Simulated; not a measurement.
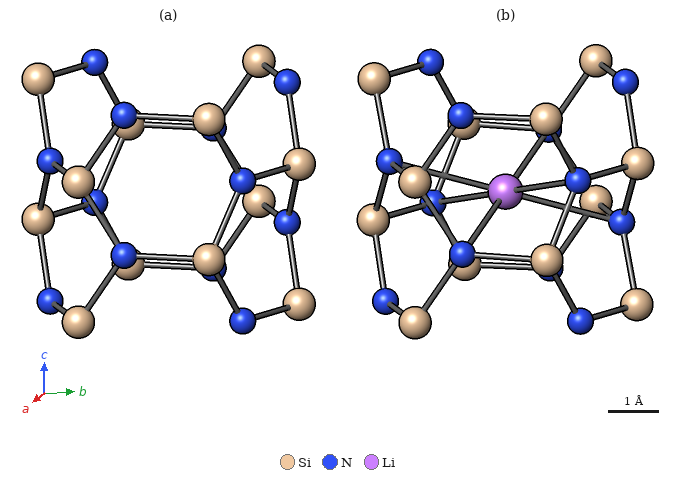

Left: perfect Si3N4. Right: the same region with one point defect, after relaxing the atoms in a supercell of 42 sites. The picture is a ball-and-stick view of the atoms within 3.8 Å of one point, seen slightly off an axis.

Level of theory: DFT, PBEsol, PAW, plane waves. Set-up: plane-wave cutoff 420 eV; k-point mesh 1 × 1 × 1; mesh shifted by (0.25, 0.25, 0.25); no spin polarisation. Fermi-Dirac smearing of 0.01 eV. A uniform background neutralises the charged cell. The axes drawn are those of the host's conventional cell.

Q: Which defect is it?

A: An extra lithium atom is put between the host's atoms (an interstitial).

The charge state of the cell is +1.

Q: How does the lattice respond?

A: The Li atom starts with 2 Si at 2.20 to 2.58 Å, 4 N at 2.20 to 2.54 Å around its place and ends with 6 N at 2.44 to 2.46 Å, 6 Si at 2.80 to 2.81 Å. Of the host's atoms, a nitrogen atom moves furthest from its site, by 0.07 Å. The Li atom itself moves 0.69 Å from where it was put.

Limits of the set-up: the periodic images lie only 7.6 Å apart, so the values are limited by the cell's size; the cell is charged, on a uniform background, and energies carry no finite-size correction.

The PBEsol relaxation behind this (43 atoms in its input) took 24 s of wall time on one NVIDIA H100 GPU, with 2 threads of AMD EPYC 7R13. Command: `dft run in.yaml --threads 2 --pin off --max-ram 20900MiB --runs-dir r --events-out ev --progress --plain --backend cuda --devices 0, --max-vram 18GiB`. The machine was shared with other jobs. The program was a development build.
